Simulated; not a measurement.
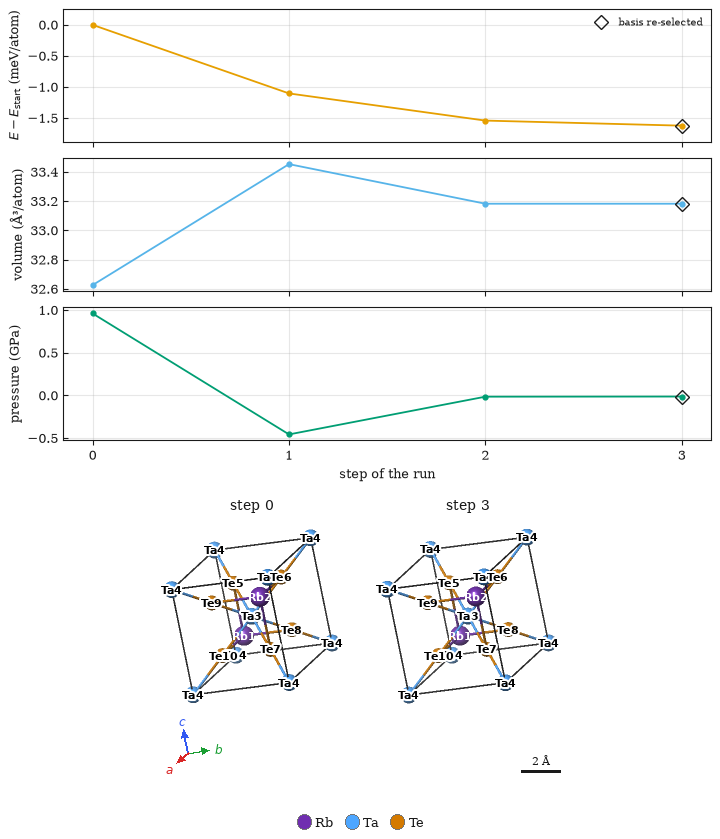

First and last geometry of a relaxation of crystalline RbTaTe3 (built on the CsInF3-225 type type), with the history of the run. A ball-and-stick model of the cell of the calculation, seen slightly off an axis.

The calculation used DFT, r2SCAN+rVV10, plane waves, PAW. Settings: plane-wave cutoff 500 eV; k-point mesh 4 × 4 × 4; occupations fermi dirac; smearing width 0.03 eV; no spin polarisation; cell and atoms relaxed; force threshold 0.01 eV/Å; at most 120 steps.

Read the history and describe the run.

Answer. It converged. The atoms keep their places relative to the cell (all moves are under 0.005 Å). Cell: a = b = c 7.727 → 7.771 Å (+0.6 %). Volume +1.7 %. Among the contacts that change: Rb1–Te10 3.864 → 3.885 Å, Ta3–Te10 2.732 → 2.747 Å. The space group stays Pm-3m (No. 221). The energy falls by 1.6 meV per atom in 2 accepted moves (3 points after the start). All forces vanish by symmetry, so only the cell relaxes. Pressure: 0.96 GPa at the start and −0.01 GPa at the end. At 1 point the geometry stayed and the basis and grid were re-selected for the new cell (energy shift of 0.1 meV per atom at most each time).

| step | E − E(0), meV/atom | pressure, GPa | volume, Å³/atom | note |
| --- | --- | --- | --- | --- |
| 0 | 0.00 | 0.96 | 32.627 |  |
| 1 | -1.10 | -0.46 | 33.454 |  |
| 2 | -1.54 | -0.01 | 33.183 |  |
| 3 | -1.62 | -0.01 | 33.183 | same geometry, new basis |

The r2SCAN+rVV10 relaxation behind this (10 atoms in its input) took 34 s (wall time) on 4 threads of Arm Neoverse V2, with a peak memory of 2.1 GiB. Command: `dft run input.yaml --threads 4 --pin off --max-ram 4608MiB --backend cpu --events-out ev --progress --plain --runs-dir out`. The host was shared with other jobs. The program was a development build.
